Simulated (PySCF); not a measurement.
**Frequency calculation of H3O (charge −1)**

H3O, charge −1, computed with RKS-based PBE0, O def2-TZVPD, H def2-TZVPD; non-relativistic Hamiltonian; density fitting (PySCF 2.14.0).

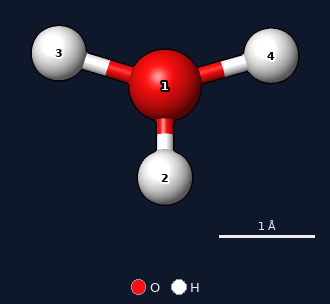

Figure 1. The input geometry (ball-and-stick view, seen at a tilt; atoms are numbered from 1 in the order of the input).

Input file
```python
from pyscf import gto, scf, dft
mol = gto.M(atom='''
O      0.000000     0.000000     0.004646
H      0.000000     0.000000     1.000463
H      1.118319     0.000000    -0.331238
H     -1.118319     0.000000    -0.331238''',
    basis={'O': 'def2-TZVPD', 'H': 'def2-TZVPD'},
    charge=-1, spin=0)
mf = dft.RKS(mol, xc='PBE0')
mf.grids.atom_grid = (75, 302)
aux = {'O': 'def2-universal-JKFIT', 'H': 'def2-universal-JKFIT'}
mf = mf.density_fit(auxbasis=aux)
mf.conv_tol = 1e-09
mf.diis_space = 10
mf.max_cycle = 60
mf.verbose = 4
mf.kernel()
```

The script is an equivalent of the set-up of the self-consistent field. The run itself was carried out by a driver, which started from the orbitals of the step before it where there was one and computed the further properties.

Run on 2 threads of Intel Xeon @ 2.50GHz (Skylake/Cascade Lake), 32 GiB of memory available, shared host.

Command:
```bash
OMP_NUM_THREADS=2 python axn.py task.json out
```

The program's output
```
init E= -76.8371342068055
  HOMO = 0.0628382111545136  LUMO = 0.166625559491565  gap/eV = 2.82420
cycle= 1 E= -76.8371342068057  delta_E= -1.99e-13  |g|= 4.42e-07  |ddm|= 9.2e-06
  HOMO = 0.0628382608217279  LUMO = 0.166625596119063  gap/eV = 2.82420
Extra cycle  E= -76.8371342068058  delta_E= -8.53e-14  |g|= 7.72e-07  |ddm|= 1.05e-05
converged SCF energy = -76.8371342068058
```

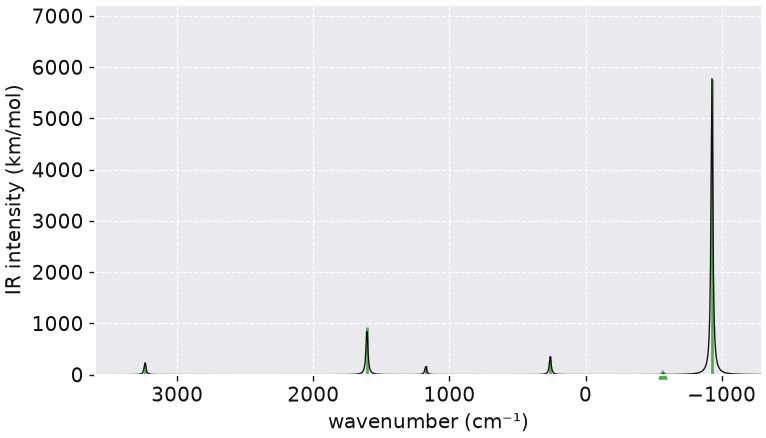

Figure 2. Harmonic infrared spectrum, unscaled: sticks (degenerate modes added up, dark ones marked on the axis) with a Lorentzian envelope of 16 cm⁻¹ full width, scaled to the tallest stick; imaginary modes are drawn at negative wavenumbers. 6 modes from 929i to 3236 cm⁻¹, 2 imaginary beyond 8i (929i, 572i cm⁻¹): not a minimum. The strongest line is at 929i cm⁻¹ (5775 km/mol). All modes, in cm⁻¹ (km/mol): 929i (5775), 572i (15.2), 259 (360), 1174 (162), 1606 (929), 3236 (235).

Summary

| quantity | value |
| --- | --- |
| outcome | converged |
| total energy | −76.837134 hartree |
| HOMO | 1.71 eV |
| LUMO | 4.53 eV |
| zero-point energy | 0.014295 hartree |
| wavenumbers, lowest and highest | 929i and 3236 cm⁻¹ |
| wall time | 48 s (CPU time 88 s) |
| peak memory | 0.82 GiB |

The highest filled orbital lies above zero: either the extra electron isn't bound at this level, or the self-interaction error of the functional lifts the level.
